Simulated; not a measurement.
# CHCl2+: energies up the ladder

Wanted for CHCl2+: energies up the ladder. Charge +1.

Computed with an electronic-structure code (the levels named in each step, unless a step's input says otherwise).

### 1 The system as given

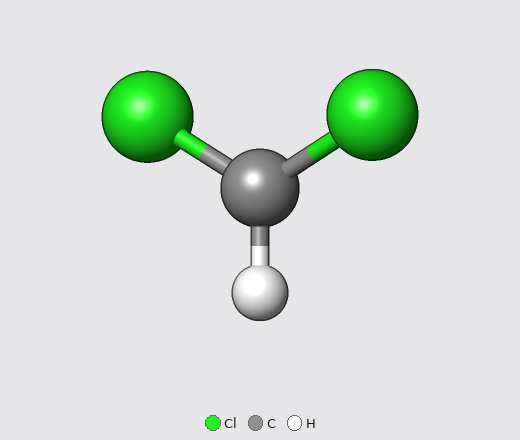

Start, viewed from a chosen angle; chlorine green, carbon grey, hydrogen white.

Structure file:

```xyz
4

Cl   -1.4380   -0.1337   -0.0064
C    -0.0010    0.6304    0.0142
Cl    1.4384   -0.1291    0.0005
H    -0.0028    1.7301    0.0379
```

### 2 A rough first relaxation, PBE-D4/def2-SVP

The input, input.yaml:

```yaml
crystal:
  periodic: [false, false, false]
  atoms:
    - { symbol: Cl, position_ang: [-1.43801, -0.13366, -0.00637] }
    - { symbol: C, position_ang: [-0.00101, 0.63042, 0.01416] }
    - { symbol: Cl, position_ang: [1.43844, -0.1291, 0.00052] }
    - { symbol: H, position_ang: [-0.0028, 1.73009, 0.03789] }
total_charge: 1
basis:
  gaussian: { orbitals: def2-SVP }
hamiltonian:
  xc: pbe
  dispersion: d4
relax:
  f_tol: 0.03
  max_steps: 200
```

Started as:

```
$ dft run input.yaml --threads 4 --pin off --max-ram 10240MiB --backend cpu --events-out ev --progress --plain --runs-dir out
```

The log of the run:

```text
Warning: RAYON_NUM_THREADS=4 ignored (pool sized by the plan → 4); use --threads N
The last accepted step is kept in <dir> (removed where the run ends without a failure and the disk answers)
Engine: dft, aarch64-unknown-linux-gnu
Functional definition: PBE
  parameter kappa = 0.804
  parameter beta = 0.06672455060314922
  exchange = pbe_x(kappa = kappa, mu = beta*pi^2/3)
  correlation = pbe_c(beta = beta)
606 factors; their error is unknown
mean field evaluation 1: about -26063.4723 eV, gradient 4.6e1 eV
mean field evaluation 2: about -26049.6721 eV, gradient 8.1e1 eV
mean field evaluation 4: about -26068.5760 eV, gradient 2.0e0 eV
mean field evaluation 8: about -26068.5854 eV, gradient 1.9e-2 eV
mean field evaluation 16: about -26068.5513 eV, gradient 2.6e-5 eV
mean field -26068.55131803 eV, -958.0015910390 hartree, gradient 2.6e-5 eV, S^2 0.000000; 0 other end points of the search recorded, 0 dependent functions left out
the calculation of the forces begins
reference -26068.55133734 eV, -958.0015917484 hartree; 20, 20 occupied and 35, 35 virtual orbitals, 606 factors
relax step   1: F+E_penalty+E_count = -26068.61978428 eV  Δ(F+E_penalty+E_count) = +0.000e0 eV  max|allowed force component| = 3.960e-1 eV/Å  Δτ_max = 0.0000 Å  (24 SCF iters, accepted)
these checks for a lower state are left out or cut short: starts, cluster_reference, orbital_swaps, neighbouring_geometries, increment
606 factors; their error is unknown
mean field -26068.55152912 eV, -958.0015987965 hartree, gradient 1.6e-5 eV, S^2 0.000000; 0 other end points of the search recorded, 0 dependent functions left out
the calculation of the forces begins
reference -26068.55154846 eV, -958.0015995071 hartree; 20, 20 occupied and 35, 35 virtual orbitals, 606 factors
relax step   2: F+E_penalty+E_count = -26068.61988066 eV  Δ(F+E_penalty+E_count) = -9.637e-5 eV  max|allowed force component| = 3.425e-1 eV/Å  Δτ_max = 0.0247 Å  (25 SCF iters, accepted)
these checks for a lower state are left out or cut short: starts, cluster_reference, orbital_swaps, neighbouring_geometries, increment
606 factors; their error is unknown
mean field -26068.55806653 eV, -958.0018390418 hartree, gradient 1.6e-5 eV, S^2 0.000000; 0 other end points of the search recorded, 0 dependent functions left out
the calculation of the forces begins
reference -26068.55808587 eV, -958.0018397525 hartree; 20, 20 occupied and 35, 35 virtual orbitals, 606 factors
relax step   3: F+E_penalty+E_count = -26068.62635147 eV  Δ(F+E_penalty+E_count) = -6.471e-3 eV  max|allowed force component| = 1.883e-1 eV/Å  Δτ_max = 0.0247 Å  (25 SCF iters, accepted)
these checks for a lower state are left out or cut short: starts, cluster_reference, orbital_swaps, neighbouring_geometries, increment
606 factors; their error is unknown
mean field evaluation 32: about -26068.5927 eV, gradient 5.0e-4 eV
mean field -26068.55851048 eV, -958.0018553567 hartree, gradient 2.4e-5 eV, S^2 0.000000; 0 other end points of the search recorded, 0 dependent functions left out
the calculation of the forces begins
reference -26068.55852982 eV, -958.0018560673 hartree; 20, 20 occupied and 35, 35 virtual orbitals, 606 factors
relax step   4: F+E_penalty+E_count = -26068.62677720 eV  Δ(F+E_penalty+E_count) = -4.257e-4 eV  max|allowed force component| = 3.951e-3 eV/Å  Δτ_max = 0.0037 Å  (25 SCF iters, accepted)
606 factors; their error is unknown
mean field -26068.55851048 eV, -958.0018553567 hartree, gradient 2.4e-5 eV, S^2 0.000000; 1 other end points of the search recorded, 0 dependent functions left out
the calculation of the forces begins
reference -26068.55852982 eV, -958.0018560673 hartree; 20, 20 occupied and 35, 35 virtual orbitals, 606 factors
Total energy: -26068.62679654 eV, -958.0043648230 hartree
Atom 0 at    -1.447930    -0.138896    -0.006435 Å, force    -0.002787     0.002443     0.000258 eV/Å
Atom 1 at    -0.001020     0.629742     0.013910 Å, force     0.000346    -0.001165    -0.000738 eV/Å
Atom 2 at     1.448403    -0.134330     0.000503 Å, force     0.002404     0.002673     0.000275 eV/Å
Atom 3 at    -0.002833     1.741234     0.038222 Å, force     0.000037    -0.003951     0.000204 eV/Å
Dipole moment:    -0.000502     0.298799     0.006553 e Å
```

It took 2.5 s on 4 threads of Arm Neoverse N1, shared host; peak memory 0.11 GiB.

Step by step:

```
step  E - E(step 1) (eV)  largest force component (eV/Å)
   1              0.0000                          0.3960
   2             -0.0001                          0.3425
   3             -0.0066                          0.1883
   4             -0.0070                          0.0040
```

Step 1 is the start.

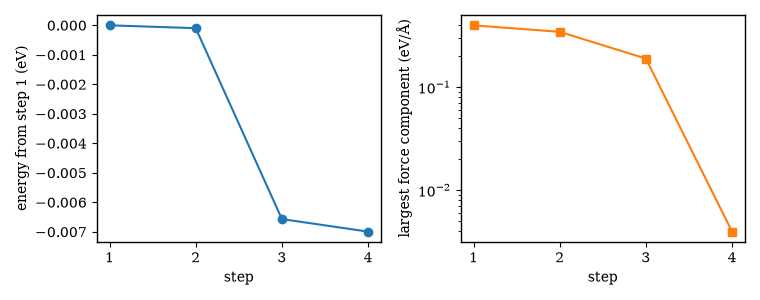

Energy and largest force along the relaxation.

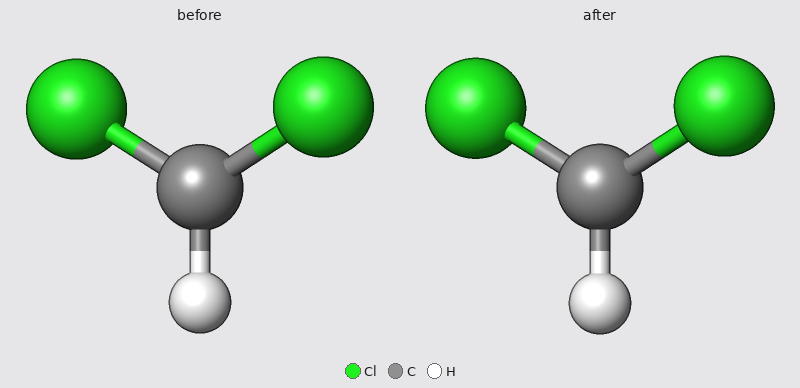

Before and after, at one scale. The change is too small to see at this scale.

Before: Bond lengths: Cl1–C2 1.628 Å, C2–Cl3 1.628 Å, C2–H4 1.100 Å. Angles: Cl1–C2–Cl3 124.2°, Cl1–C2–H4 117.9°, Cl3–C2–H4 117.9°.

After: Bond lengths: Cl1–C2 1.639 Å, C2–Cl3 1.639 Å, C2–H4 1.112 Å. Angles: Cl1–C2–Cl3 124.2°, Cl1–C2–H4 117.9°, Cl3–C2–H4 117.9°.

### 3 Relaxation, PBE0-D4/def2-TZVPP

The input, input.yaml:

```yaml
crystal:
  periodic: [false, false, false]
  atoms:
    - { symbol: Cl, position_ang: [-1.44792966, -0.13889579, -0.00643474] }
    - { symbol: C, position_ang: [-0.0010201, 0.62974156, 0.01391032] }
    - { symbol: Cl, position_ang: [1.4484032, -0.13433023, 0.00050276] }
    - { symbol: H, position_ang: [-0.00283344, 1.74123446, 0.03822165] }
total_charge: 1
basis:
  gaussian: { orbitals: def2-TZVPP }
hamiltonian:
  xc: pbe0
  dispersion: d4
relax:
  f_tol: 0.002
  max_steps: 150
```

Started as:

```
$ dft run input.yaml --threads 4 --pin off --max-ram 10240MiB --backend cpu --events-out ev --progress --plain --runs-dir out
```

The log of the run:

```text
Warning: RAYON_NUM_THREADS=4 ignored (pool sized by the plan → 4); use --threads N
[... 2 set-up lines as earlier in the session ...]
Functional definition: PBE0
  parameter a = 0.25
[... 2 set-up lines as earlier in the session ...]
  exchange = (1 - a)*pbe_x(kappa = kappa, mu = beta*pi^2/3) + a*exact_x
[... 1 set-up line as earlier in the session ...]
889 factors; their error is unknown
mean field evaluation 1: about -26077.5031 eV, gradient 3.6e1 eV
mean field evaluation 2: about -26073.8441 eV, gradient 5.2e1 eV
mean field evaluation 4: about -26080.2783 eV, gradient 1.2e0 eV
mean field evaluation 8: about -26080.3461 eV, gradient 2.2e-2 eV
mean field -26080.34608681 eV, -958.4350407967 hartree, gradient 5.2e-5 eV, S^2 0.000000; 0 other end points of the search recorded, 0 dependent functions left out
the calculation of the forces begins
reference -26080.34610710 eV, -958.4350415426 hartree; 20, 20 occupied and 109, 109 virtual orbitals, 889 factors
relax step   1: F+E_penalty+E_count = -26080.40277651 eV  Δ(F+E_penalty+E_count) = +0.000e0 eV  max|allowed force component| = 8.044e-1 eV/Å  Δτ_max = 0.0000 Å  (27 SCF iters, accepted)
these checks for a lower state are left out or cut short: starts, cluster_reference, orbital_swaps, neighbouring_geometries, increment
889 factors; their error is unknown
mean field evaluation 16: about -26080.2982 eV, gradient 1.5e0 eV
mean field -26080.36782176 eV, -958.4358395414 hartree, gradient 2.3e-5 eV, S^2 0.000000; 0 other end points of the search recorded, 0 dependent functions left out
the calculation of the forces begins
reference -26080.36784198 eV, -958.4358402845 hartree; 20, 20 occupied and 109, 109 virtual orbitals, 889 factors
relax step   2: F+E_penalty+E_count = -26080.42467081 eV  Δ(F+E_penalty+E_count) = -2.189e-2 eV  max|allowed force component| = 3.920e-1 eV/Å  Δτ_max = 0.0130 Å  (31 SCF iters, accepted)
these checks for a lower state are left out or cut short: starts, cluster_reference, orbital_swaps, neighbouring_geometries, increment
889 factors; their error is unknown
mean field -26080.37195111 eV, -958.4359912923 hartree, gradient 2.3e-5 eV, S^2 0.000000; 0 other end points of the search recorded, 0 dependent functions left out
the calculation of the forces begins
reference -26080.37197125 eV, -958.4359920325 hartree; 20, 20 occupied and 109, 109 virtual orbitals, 889 factors
relax step   3: F+E_penalty+E_count = -26080.42889279 eV  Δ(F+E_penalty+E_count) = -4.222e-3 eV  max|allowed force component| = 3.426e-1 eV/Å  Δτ_max = 0.0111 Å  (31 SCF iters, accepted)
these checks for a lower state are left out or cut short: starts, cluster_reference, orbital_swaps, neighbouring_geometries, increment
889 factors; their error is unknown
mean field evaluation 32: about -26080.3731 eV, gradient 2.6e-1 eV
mean field -26080.37318317 eV, -958.4360365695 hartree, gradient 2.2e-5 eV, S^2 0.000000; 0 other end points of the search recorded, 0 dependent functions left out
the calculation of the forces begins
reference -26080.37320333 eV, -958.4360373104 hartree; 20, 20 occupied and 109, 109 virtual orbitals, 889 factors
relax step   4: F+E_penalty+E_count = -26080.43014421 eV  Δ(F+E_penalty+E_count) = -1.251e-3 eV  max|allowed force component| = 1.070e-2 eV/Å  Δτ_max = 0.0063 Å  (30 SCF iters, accepted)
these checks for a lower state are left out or cut short: starts, cluster_reference, orbital_swaps, neighbouring_geometries, increment
889 factors; their error is unknown
mean field -26080.37318491 eV, -958.4360366337 hartree, gradient 2.2e-5 eV, S^2 0.000000; 0 other end points of the search recorded, 0 dependent functions left out
the calculation of the forces begins
reference -26080.37320507 eV, -958.4360373746 hartree; 20, 20 occupied and 109, 109 virtual orbitals, 889 factors
relax step   5: F+E_penalty+E_count = -26080.43014751 eV  Δ(F+E_penalty+E_count) = -3.300e-6 eV  max|allowed force component| = 1.592e-3 eV/Å  Δτ_max = 0.0004 Å  (32 SCF iters, accepted)
889 factors; their error is unknown
mean field evaluation 64: about -26080.3732 eV, gradient 2.7e-5 eV
mean field -26080.37318491 eV, -958.4360366337 hartree, gradient 2.2e-5 eV, S^2 0.000000; 1 other end points of the search recorded, 0 dependent functions left out
the calculation of the forces begins
reference -26080.37320507 eV, -958.4360373746 hartree; 20, 20 occupied and 109, 109 virtual orbitals, 889 factors
Total energy: -26080.43016767 eV, -958.4381307113 hartree
Atom 0 at    -1.426780    -0.130030    -0.006190 Å, force     0.000650    -0.000232    -0.000005 eV/Å
Atom 1 at    -0.001020     0.631474     0.013900 Å, force     0.000005    -0.001127    -0.000019 eV/Å
Atom 2 at     1.427217    -0.125525     0.000646 Å, force    -0.000651    -0.000233    -0.000008 eV/Å
Atom 3 at    -0.002798     1.721831     0.037844 Å, force    -0.000003     0.001592     0.000032 eV/Å
Dipole moment:    -0.000484     0.296927     0.006520 e Å
```

Wall time 9.3 s (4 threads of Arm Neoverse N1, shared host); peak memory 0.23 GiB.

Relaxation path:

| step | energy from step 1 (eV) | largest force component (eV/Å) |
| --- | --- | --- |
| 1 | 0.0000 | 0.8044 |
| 2 | -0.0219 | 0.3920 |
| 3 | -0.0261 | 0.3426 |
| 4 | -0.0274 | 0.0107 |
| 5 | -0.0274 | 0.0016 |

Step 1 is the start.

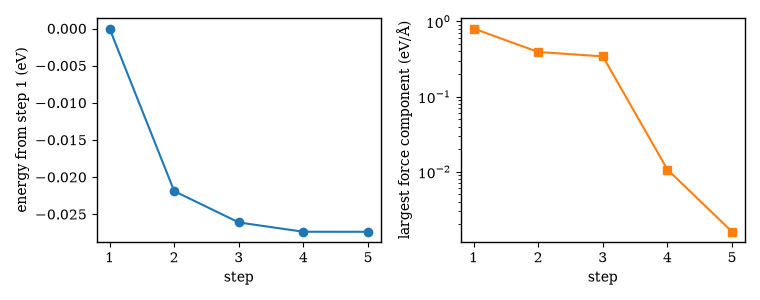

Energy and largest force along the relaxation.

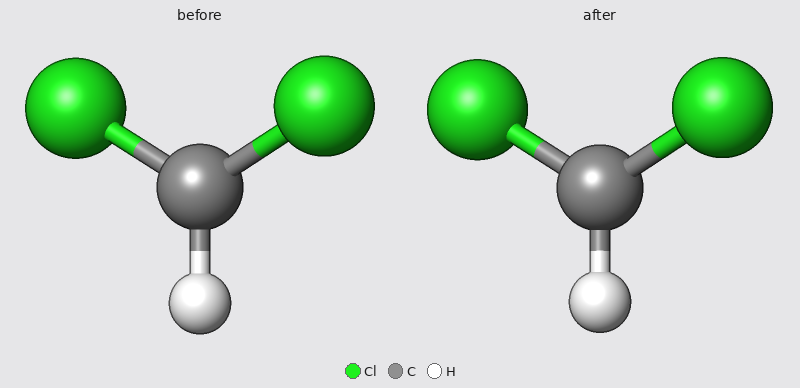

Before and after, at one scale. The change is too small to see at this scale.

Before: Bond lengths: Cl1–C2 1.639 Å, C2–Cl3 1.639 Å, C2–H4 1.112 Å. Angles: Cl1–C2–Cl3 124.2°, Cl1–C2–H4 117.9°, Cl3–C2–H4 117.9°.

After: Bond lengths: Cl1–C2 1.617 Å, C2–Cl3 1.617 Å, C2–H4 1.091 Å. Angles: Cl1–C2–Cl3 124.0°, Cl1–C2–H4 118.0°, Cl3–C2–H4 118.0°.

### 4 Frequencies, PBE0-D4/def2-TZVPP

The input, input.yaml:

```yaml
crystal:
  periodic: [false, false, false]
  atoms:
    - { symbol: Cl, position_ang: [-1.42677972, -0.13002988, -0.00619031] }
    - { symbol: C, position_ang: [-0.00101966, 0.63147357, 0.01390008] }
    - { symbol: Cl, position_ang: [1.42721749, -0.12552454, 0.00064588] }
    - { symbol: H, position_ang: [-0.0027981, 1.72183085, 0.03784434] }
total_charge: 1
basis:
  gaussian: { orbitals: def2-TZVPP }
hamiltonian:
  xc: pbe0
  dispersion: d4
phonons: {}
```

Started as:

```
$ dft run input.yaml --threads 4 --pin off --max-ram 10240MiB --backend cpu --events-out ev --progress --plain --runs-dir out
```

The log of the run:

```text
Warning: RAYON_NUM_THREADS=4 ignored (pool sized by the plan → 4); use --threads N
[... 7 set-up lines as earlier in the session ...]
889 factors; their error is unknown
mean field evaluation 1: about -26077.2108 eV, gradient 3.8e1 eV
mean field evaluation 2: about -26073.2191 eV, gradient 5.5e1 eV
mean field evaluation 4: about -26080.3047 eV, gradient 1.2e0 eV
mean field evaluation 8: about -26080.3732 eV, gradient 2.2e-2 eV
mean field -26080.37318491 eV, -958.4360366337 hartree, gradient 2.6e-5 eV, S^2 0.000000; 0 other end points of the search recorded, 0 dependent functions left out
the calculation of the forces begins
reference -26080.37320507 eV, -958.4360373746 hartree; 20, 20 occupied and 109, 109 virtual orbitals, 889 factors
these checks for a lower state are left out or cut short: stability, starts, cluster_reference, orbital_swaps, neighbouring_geometries, increment
889 factors; their error is unknown
mean field evaluation 16: about -26080.3069 eV, gradient 2.8e-1 eV
mean field -26080.37314923 eV, -958.4360353225 hartree, gradient 1.8e-6 eV, S^2 0.000000; 0 other end points of the search recorded, 0 dependent functions left out
the calculation of the forces begins
reference -26080.37316939 eV, -958.4360360633 hartree; 20, 20 occupied and 109, 109 virtual orbitals, 889 factors
these checks for a lower state are left out or cut short: stability, starts, cluster_reference, orbital_swaps, neighbouring_geometries, increment
889 factors; their error is unknown
mean field -26080.37315252 eV, -958.4360354432 hartree, gradient 1.9e-6 eV, S^2 0.000000; 0 other end points of the search recorded, 0 dependent functions left out
the calculation of the forces begins
reference -26080.37317269 eV, -958.4360361843 hartree; 20, 20 occupied and 109, 109 virtual orbitals, 889 factors
these checks for a lower state are left out or cut short: stability, starts, cluster_reference, orbital_swaps, neighbouring_geometries, increment
889 factors; their error is unknown
mean field evaluation 32: about -26080.3069 eV, gradient 2.9e-1 eV
mean field -26080.37312838 eV, -958.4360345560 hartree, gradient 1.8e-6 eV, S^2 0.000000; 0 other end points of the search recorded, 0 dependent functions left out
the calculation of the forces begins
reference -26080.37314854 eV, -958.4360352968 hartree; 20, 20 occupied and 109, 109 virtual orbitals, 889 factors
these checks for a lower state are left out or cut short: stability, starts, cluster_reference, orbital_swaps, neighbouring_geometries, increment
889 factors; their error is unknown
mean field -26080.37314584 eV, -958.4360351979 hartree, gradient 1.9e-6 eV, S^2 0.000000; 0 other end points of the search recorded, 0 dependent functions left out
the calculation of the forces begins
reference -26080.37316601 eV, -958.4360359390 hartree; 20, 20 occupied and 109, 109 virtual orbitals, 889 factors
these checks for a lower state are left out or cut short: stability, starts, cluster_reference, orbital_swaps, neighbouring_geometries, increment
889 factors; their error is unknown
mean field -26080.37306216 eV, -958.4360321227 hartree, gradient 2.0e-6 eV, S^2 0.000000; 0 other end points of the search recorded, 0 dependent functions left out
the calculation of the forces begins
reference -26080.37308232 eV, -958.4360328635 hartree; 20, 20 occupied and 109, 109 virtual orbitals, 889 factors
these checks for a lower state are left out or cut short: stability, starts, cluster_reference, orbital_swaps, neighbouring_geometries, increment
889 factors; their error is unknown
mean field -26080.37305788 eV, -958.4360319654 hartree, gradient 2.0e-6 eV, S^2 0.000000; 0 other end points of the search recorded, 0 dependent functions left out
the calculation of the forces begins
reference -26080.37307805 eV, -958.4360327065 hartree; 20, 20 occupied and 109, 109 virtual orbitals, 889 factors
these checks for a lower state are left out or cut short: stability, starts, cluster_reference, orbital_swaps, neighbouring_geometries, increment
889 factors; their error is unknown
mean field evaluation 64: about -26080.3731 eV, gradient 4.8e-3 eV
mean field -26080.37313706 eV, -958.4360348751 hartree, gradient 1.5e-6 eV, S^2 0.000000; 0 other end points of the search recorded, 0 dependent functions left out
the calculation of the forces begins
reference -26080.37315722 eV, -958.4360356160 hartree; 20, 20 occupied and 109, 109 virtual orbitals, 889 factors
these checks for a lower state are left out or cut short: stability, starts, cluster_reference, orbital_swaps, neighbouring_geometries, increment
889 factors; their error is unknown
mean field -26080.37314547 eV, -958.4360351842 hartree, gradient 1.5e-6 eV, S^2 0.000000; 0 other end points of the search recorded, 0 dependent functions left out
the calculation of the forces begins
reference -26080.37316564 eV, -958.4360359253 hartree; 20, 20 occupied and 109, 109 virtual orbitals, 889 factors
Total energy: -26080.43016767 eV, -958.4381307113 hartree
Atom 0 at    -1.426780    -0.130030    -0.006190 Å, force     0.000649    -0.000232    -0.000004 eV/Å
Atom 1 at    -0.001020     0.631474     0.013900 Å, force     0.000002    -0.001127    -0.000025 eV/Å
Atom 2 at     1.427217    -0.125525     0.000646 Å, force    -0.000648    -0.000234    -0.000007 eV/Å
Atom 3 at    -0.002798     1.721831     0.037844 Å, force    -0.000003     0.001592     0.000035 eV/Å
Dipole moment:    -0.000484     0.296927     0.006520 e Å
Vibrations: 360.91 871.89 910.87 1094.52 1329.27 3157.60 cm⁻¹, zero-point energy 0.478893 eV
```

Wall time 10 s (4 threads of Arm Neoverse N1, shared host); peak memory 0.23 GiB.

Harmonic frequencies (cm⁻¹; negative: imaginary): 361, 872, 911, 1095, 1329, 3158.

### 5 Single point, PBE-D4/def2-TZVPP

Changes to input.yaml since step 4:

```diff
@@ -11,4 +11,3 @@
 hamiltonian:
-  xc: pbe0
+  xc: pbe
   dispersion: d4
-phonons: {}
```

Started as:

```
$ dft run input.yaml --threads 4 --pin off --max-ram 10240MiB --backend cpu --events-out ev --progress --plain --runs-dir out
```

The log of the run:

```text
Warning: RAYON_NUM_THREADS=4 ignored (pool sized by the plan → 4); use --threads N
[... 6 set-up lines as earlier in the session ...]
827 factors; their error is unknown
mean field evaluation 1: about -26070.3086 eV, gradient 6.2e1 eV
mean field evaluation 2: about -26047.0618 eV, gradient 1.1e2 eV
mean field evaluation 4: about -26078.5444 eV, gradient 3.8e0 eV
mean field evaluation 8: about -26078.5673 eV, gradient 4.8e-2 eV
mean field evaluation 16: about -26078.5461 eV, gradient 5.5e-5 eV
mean field -26078.54610817 eV, -958.3688928018 hartree, gradient 3.9e-5 eV, S^2 0.000000; 0 other end points of the search recorded, 0 dependent functions left out
reference -26078.54613499 eV, -958.3688937874 hartree; 20, 20 occupied and 109, 109 virtual orbitals, 827 factors
Total energy: -26078.61481173 eV, -958.3714176111 hartree
```

Wall time 0.92 s (4 threads of Arm Neoverse N1, shared host); peak memory 0.14 GiB.

### 6 Single point, r2SCAN-D4/def2-TZVPP

Changes to input.yaml since step 5:

```diff
@@ -11,3 +11,3 @@
 hamiltonian:
-  xc: pbe
+  xc: r2scan
   dispersion: d4
```

Started as:

```
$ dft run input.yaml --threads 4 --pin off --max-ram 10240MiB --backend cpu --events-out ev --progress --plain --runs-dir out
```

The log of the run:

```text
Warning: RAYON_NUM_THREADS=4 ignored (pool sized by the plan → 4); use --threads N
[... 1 set-up line as earlier in the session ...]
Functional definition: r2SCAN
  parameter k0 = 0.174
  parameter k1 = 0.065
  parameter a1 = 4.9479
  exchange = r2scan_x(k0 = k0, k1 = k1, a1 = a1)
  correlation = r2scan_c
827 factors; their error is unknown
mean field evaluation 1: about -26081.6019 eV, gradient 5.2e1 eV
mean field evaluation 2: about -26066.9527 eV, gradient 9.0e1 eV
mean field evaluation 4: about -26087.6289 eV, gradient 2.2e0 eV
mean field evaluation 8: about -26087.6161 eV, gradient 5.1e-2 eV
mean field evaluation 16: about -26087.6161 eV, gradient 3.5e-5 eV
mean field -26087.61609899 eV, -958.7022088166 hartree, gradient 2.7e-5 eV, S^2 0.000000; 0 other end points of the search recorded, 0 dependent functions left out
reference -26087.61610627 eV, -958.7022090840 hartree; 20, 20 occupied and 109, 109 virtual orbitals, 827 factors
Total energy: -26087.63074365 eV, -958.7027469978 hartree
```

Run time: 2 s. Hardware: 4 threads of Arm Neoverse N1, shared host; peak memory 0.16 GiB.

(Continued in part 2 of 2.)
